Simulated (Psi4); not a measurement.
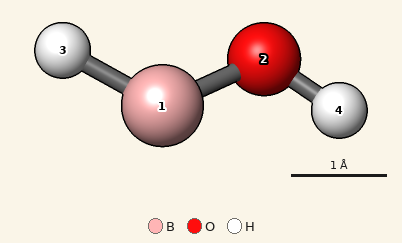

The input geometry (ball-and-stick view, seen at a tilt; atoms are numbered from 1 in the order of the input). Bond lengths as drawn: B–H 1.20 Å, B–O 1.33 Å and H–O 0.96 Å.

## Run report: BH$_{2}$O, energy and gradient calculation

The run: energy and gradient calculation of BH$_{2}$O, multiplicity 2, SMILES [BH]O. Method and program: B3LYP/6-31G*, UKS (Psi4 1.11).

The geometry comes from this level: PBE0-D4/def2-TZVP.

Input (calc.in):
```
memory 1600 mb

molecule mol {
  0 2
  B
  O 1 1.333089
  H 1 1.200741 2 120.96684
  H 2 0.961414 1 114.64972 3 -179.98679
  symmetry c1
  no_reorient
  no_com
}

set basis 6-31G*
set reference uks
set puream true
set e_convergence 1e-09
set d_convergence 1e-08
set scf_type pk
set dft_radial_points 99
set dft_spherical_points 590
set maxiter 200

e_tot, wfn = gradient('b3lyp', return_wfn=True)
```

Machine: 1 thread of Intel Xeon (Sapphire Rapids), 64 GiB of memory available, shared host.

Launched with:
```bash
psi4 -n 1 calc.in calc.out
```

Log:
```
Psi4 1.11 release

gradient() will perform analytic gradient computation.

   => Loading Basis Set <=

    Name: 6-31G*
    Role: ORBITAL
    Keyword: BASIS

         ---------------------------------------------------------
                                   SCF
                              UKS Reference
                        1 Threads,   1525 MiB Core
         ---------------------------------------------------------

  ==> Geometry <==

    Molecular point group: c1
    Full point group: C1

    Geometry (in Angstrom), charge = 0, multiplicity = 2:

       Center              X                  Y                   Z               Mass
    ------------   -----------------  -----------------  -----------------  -----------------
         B           -0.000006996555    -0.005410363548    -0.773525632997    11.009305360000
         O           -0.000006996555    -0.005410363548     0.559563367003    15.994914619570
         H           -0.000006996555     1.024183301421    -1.391357191060     1.007825032230
         H            0.000194466101    -0.879215035361     0.960539967725     1.007825032230

  Running in c1 symmetry.

  Rotational constants: A =     11.74720  B =      1.13303  C =      1.03336 [cm^-1]
  Rotational constants: A = 352172.26800  B =  33967.34261  C =  30979.35510 [MHz]
  Nuclear repulsion =   25.941703372669032

  Charge       = 0
  Multiplicity = 2
  Electrons    = 15
  Nalpha       = 8
  Nbeta        = 7

  ==> Algorithm <==

  SCF Algorithm Type is PK.
  DIIS enabled.
  MOM disabled.
  Fractional occupation disabled.
  Guess Type is SAD.
  Energy threshold   = 1.00e-09
  Density threshold  = 1.00e-08
  Integral threshold = 1.00e-12

  ==> Primary Basis <==

  Basis Set: 6-31G*
    Blend: 6-31G*
    Number of shells: 16
    Number of basis functions: 32
    Number of Cartesian functions: 34
    Spherical Harmonics?: true
    Max angular momentum: 2

  ==> DFT Potential <==

   => LibXC <=

    Version 7.1.2

   => Composite Functional: B3LYP <=

    B3LYP Hyb-GGA Exchange-Correlation Functional

    Deriv               =              1
    GGA                 =           TRUE
    Meta                =          FALSE

    Exchange Hybrid     =           TRUE
    MP2 Hybrid          =          FALSE

   => Exchange Functionals <=

    0.0800   Slater exchange
    0.7200         Becke 88

   => Exact (HF) Exchange <=

    0.2000               HF

   => Correlation Functionals <=

    0.1900   Vosko, Wilk & Nusair (VWN5_RPA)
    0.8100   Lee, Yang & Parr

   => LibXC Density Thresholds  <==

    XC_HYB_GGA_XC_B3LYP:  1.00E-15

   => Molecular Quadrature <=

    Radial Scheme          =       TREUTLER
    Pruning Scheme         =           NONE
    Nuclear Scheme         =       TREUTLER

    Blocking Scheme        =         OCTREE
    BS radius alpha        =              1
    Pruning alpha          =              1
    Radial Points          =             99
    Spherical Points       =            590
    Total Points           =         223319
    Total Blocks           =           1665
    Max Points             =            256
    Max Functions          =             32
    Weights Tolerance      =       1.00E-15

  ==> Integral Setup <==

  Using in-core PK algorithm.
   Calculation information:
      Number of atoms:                   4
      Number of AO shells:              16
      Number of primitives:             38
      Number of atomic orbitals:        34
      Number of basis functions:        32

      Integral cutoff                 1.00e-12
      Number of threads:                 1

  Performing in-core PK
  Using 279312 doubles for integral storage.
  We computed 9316 shell quartets total.
  Whereas there are 9316 unique shell quartets.

  ==> DiskJK: Disk-Based J/K Matrices <==

    J tasked:                  Yes
    K tasked:                  Yes
    wK tasked:                  No
    Memory [MiB]:              942
    Schwarz Cutoff:          1E-12

  Cached 100.0% of DFT collocation blocks in 0.197 [GiB].

  Minimum eigenvalue in the overlap matrix is 2.5009785538E-02.
  Reciprocal condition number of the overlap matrix is 6.5899045298E-03.
    Using symmetric orthogonalization.

  ==> Pre-Iterations <==

  SCF Guess: Superposition of Atomic Densities via on-the-fly atomic UHF (no occupation information).

   -------------------------
    Irrep   Nso     Nmo
   -------------------------
     A         32      32
   -------------------------
    Total      32      32
   -------------------------

  ==> Iterations <==

                        Total Energy        Delta E     RMS |[F,P]|

   @UKS iter SAD:  -100.77736407814396   -1.00777e+02   0.00000e+00
   @UKS iter   1:  -101.10599941005616   -3.28635e-01   1.74434e-02 ADIIS/DIIS
   @UKS iter   2:  -100.87817656027944    2.27823e-01   2.95049e-02 ADIIS/DIIS
   @UKS iter   3:  -101.22519787939652   -3.47021e-01   2.17290e-03 ADIIS/DIIS
   @UKS iter   4:  -101.22819918751877   -3.00131e-03   4.19286e-04 ADIIS/DIIS
   @UKS iter   5:  -101.22830190657481   -1.02719e-04   5.58957e-05 DIIS
   @UKS iter   6:  -101.22830398490616   -2.07833e-06   7.20929e-06 DIIS
   @UKS iter   7:  -101.22830406936029   -8.44541e-08   2.88295e-06 DIIS
   @UKS iter   8:  -101.22830407965658   -1.02963e-08   8.23811e-07 DIIS
   @UKS iter   9:  -101.22830408063123   -9.74651e-10   2.02538e-07 DIIS
   @UKS iter  10:  -101.22830408067755   -4.63132e-11   3.26714e-08 DIIS
   @UKS iter  11:  -101.22830408067944   -1.89004e-12   6.63475e-09 DIIS
  Energy and wave function converged.

  ==> Post-Iterations <==

   Electrons on quadrature grid:
      Nalpha   =    8.0000000206 ; deviation = 2.064e-08
      Nbeta    =    7.0000000207 ; deviation = 2.075e-08
      Ntotal   =   15.0000000414 ; deviation = 4.138e-08

   @Spin Contamination Metric:   1.188036522E-03
   @S^2 Expected:                7.500000000E-01
   @S^2 Observed:                7.511880365E-01
   @S   Expected:                5.000000000E-01
   @S   Observed:                5.000000000E-01

    Orbital Energies [Eh]
    ---------------------

    Alpha Occupied:

       1A    -19.184053     2A     -6.777983     3A     -1.051465
       4A     -0.587765     5A     -0.430896     6A     -0.407056
       7A     -0.379742     8A     -0.181322

    Alpha Virtual:

       9A     -0.005762    10A      0.064103    11A      0.209262
      12A      0.213108    13A      0.419791    14A      0.430135
      15A      0.461055    16A      0.607632    17A      0.752904
      18A      0.917539    19A      0.922383    20A      0.943374
      21A      1.080438    22A      1.216764    23A      1.270594
      24A      1.369481    25A      1.509003    26A      1.554945
      27A      1.768751    28A      1.823089    29A      2.196561
      30A      2.260658    31A      2.446723    32A      2.803114

    Beta Occupied:

       1A    -19.182248     2A     -6.767526     3A     -1.046480
       4A     -0.581976     5A     -0.409835     6A     -0.387785
       7A     -0.378358

    Beta Virtual:

       8A     -0.030047     9A      0.016321    10A      0.066704
      11A      0.217866    12A      0.234728    13A      0.438567
      14A      0.441438    15A      0.510470    16A      0.624275
      17A      0.763437    18A      0.923043    19A      0.933333
      20A      0.957344    21A      1.097101    22A      1.254902
      23A      1.296543    24A      1.400345    25A      1.529476
      26A      1.569696    27A      1.777261    28A      1.850493
      29A      2.219888    30A      2.269889    31A      2.454958
      32A      2.809872

    Final Occupation by Irrep:
              A
    DOCC [     7 ]
    SOCC [     1 ]
    NA   [     8 ]
    NB   [     7 ]

  @UKS Final Energy:  -101.22830408067944

   => Energetics <=

    Nuclear Repulsion Energy =             25.9417033726690320
    One-Electron Energy =                -188.7958524865515528
    Two-Electron Energy =                  72.4582177665559755
    DFT Exchange-Correlation Energy =     -10.8323727333528801
    Empirical Dispersion Energy =           0.0000000000000000
    VV10 Nonlocal Energy =                  0.0000000000000000
    Total Energy =                       -101.2283040806794361

  UHF NO Occupations:
  HONO-2 :    6  A 1.9997385
  HONO-1 :    7  A 1.9997232
  HONO-0 :    8  A 1.0000000
  LUNO+0 :    9  A 0.0002768
  LUNO+1 :   10  A 0.0002615
  LUNO+2 :   11  A 0.0000340
  LUNO+3 :   12  A 0.0000192

Computation Completed

Properties will be evaluated at   0.000000,   0.000000,   0.000000 [a0]

Properties computed using the SCF density matrix

 Multipole Moments:

 ------------------------------------------------------------------------------------
     Multipole            Electronic (a.u.)      Nuclear  (a.u.)        Total (a.u.)
 ------------------------------------------------------------------------------------

 L = 1.  Multiply by 2.5417464519 to convert [e a0] to [Debye]
 Dipole X            :         -0.0000629            0.0001824            0.0001194
 Dipole Y            :         -0.6436033            0.1410370           -0.5025663
 Dipole Z            :          0.0727673            0.3364876            0.4092548
 Magnitude           :                                                    0.6481223

 ------------------------------------------------------------------------------------

	total time  =          6 seconds =       0.10 minutes

         ------------------------------------------------------------
                                   SCF GRAD
         ------------------------------------------------------------

  ==> Geometry <==

    Molecular point group: c1
    Full point group: C1

    Geometry (in Angstrom), charge = 0, multiplicity = 2:

       Center              X                  Y                   Z               Mass
    ------------   -----------------  -----------------  -----------------  -----------------
         B           -0.000006996555    -0.005410363548    -0.773525632997    11.009305360000
         O           -0.000006996555    -0.005410363548     0.559563367003    15.994914619570
         H           -0.000006996555     1.024183301421    -1.391357191060     1.007825032230
         H            0.000194466101    -0.879215035361     0.960539967725     1.007825032230

  Nuclear repulsion =   25.941703372669032

  ==> Basis Set <==

  Basis Set: 6-31G*
    Blend: 6-31G*
    Number of shells: 16
    Number of basis functions: 32
    Number of Cartesian functions: 34
    Spherical Harmonics?: true
    Max angular momentum: 2

  ==> DirectJKGrad: Integral-Direct SCF Gradients <==

    Gradient:                    1
    J tasked:                  Yes
    K tasked:                  Yes
    wK tasked:                  No
    Integrals threads:           1
    Schwarz Cutoff:          1E-12

  ==> DFT Potential <==

   => LibXC <=

    Version 7.1.2

   => Composite Functional: B3LYP <=

    B3LYP Hyb-GGA Exchange-Correlation Functional

    Deriv               =              1
    GGA                 =           TRUE
    Meta                =          FALSE

    Exchange Hybrid     =           TRUE
    MP2 Hybrid          =          FALSE

   => Exchange Functionals <=

    0.0800   Slater exchange
    0.7200         Becke 88

   => Exact (HF) Exchange <=

    0.2000               HF

   => Correlation Functionals <=

    0.1900   Vosko, Wilk & Nusair (VWN5_RPA)
    0.8100   Lee, Yang & Parr

   => LibXC Density Thresholds  <==

    XC_HYB_GGA_XC_B3LYP:  1.00E-15

   => Molecular Quadrature <=

    Radial Scheme          =       TREUTLER
    Pruning Scheme         =           NONE
    Nuclear Scheme         =       TREUTLER

    Blocking Scheme        =         OCTREE
    BS radius alpha        =              1
    Pruning alpha          =              1
    Radial Points          =             99
    Spherical Points       =            590
    Total Points           =         223319
    Total Blocks           =           1665
    Max Points             =            256
    Max Functions          =             32
    Weights Tolerance      =       1.00E-15

  -Total Gradient:
     Atom            X                  Y                   Z
    ------   -----------------  -----------------  -----------------
       1       -0.000004545707     0.002875468763     0.008851592474
       2       -0.000002487882    -0.008907231180    -0.005508463915
       3        0.000003984068    -0.001104191634    -0.000916062950
       4        0.000003049267     0.007135278845    -0.002432043266

	total time  =          1 seconds =       0.02 minutes

    Psi4 run time: 0:00:06.42
```

Summary:

- outcome: converged
- total energy: −101.228304 hartree
- basis functions: 32
- largest force: 0.539 eV/Å
- ⟨S²⟩: 0.751
- dipole moment: 1.65 D
- wall time: 7.5 s
- peak memory: 0.42 GiB
